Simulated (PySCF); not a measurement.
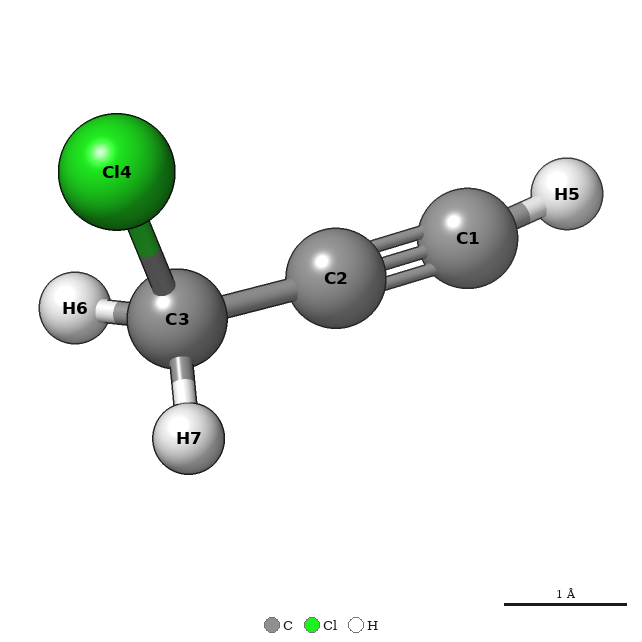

The view is orthographic, and the bar gives the scale. Geometry: a frame of a GFN2-xTB molecular-dynamics simulation, not a minimum.

Reconstruct the coordinates (Å) as seen: x to the right, y up, z towards the viewer, origin at the mean of the atomic positions.

```xyz
7
C3H3Cl
C    1.58   0.33  -0.80
C    0.50   0.00  -0.29
C   -0.81  -0.34   0.29
Cl  -1.31   0.88   1.61
H    2.40   0.70  -1.30
H   -1.65  -0.24  -0.33
H   -0.71  -1.32   0.82
```

Timing: the PBE0/pcSseg-1 NMR shielding run behind this (7 atoms in its input) took 13 s of wall time on one thread (processor not recorded).
